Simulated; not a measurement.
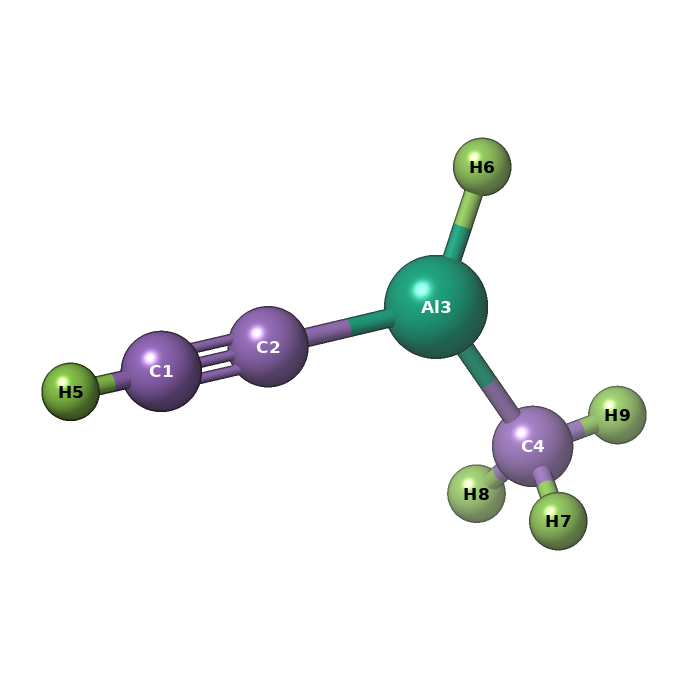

The picture comes from a calculation with the program.

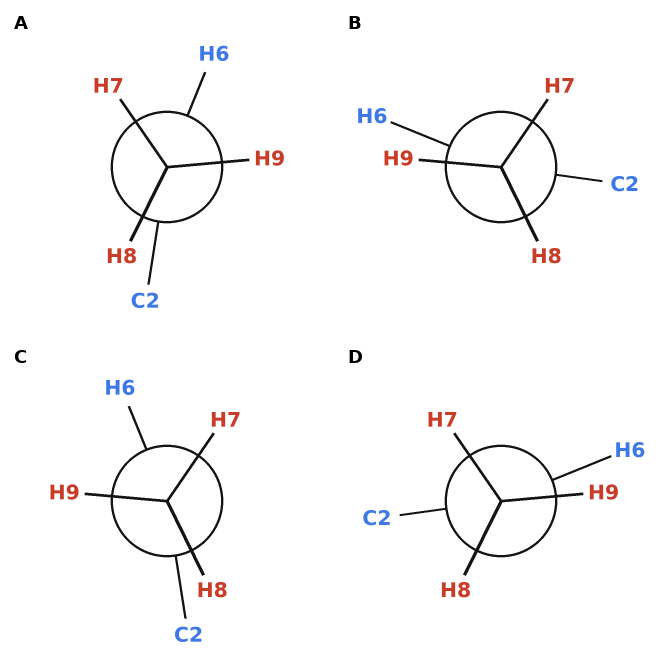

Distant atoms are faded towards the background colour. Bonds that would overlap in a projection are set slightly apart. Geometry: atoms displaced at random (about 0.04 Å) from a stationary point of PBE0-D4.

**Which Newman projection shows the view along C4–Al3, with C4 in front?**

D. The torsion angle H7–C4–Al3–C2 is −63°, synclinal (gauche).

The PBE-D4/def2-TZVPP run behind this (9 atoms in its input) needed 1.6 s of wall time on 4 threads (processor not recorded). The program was a development build.
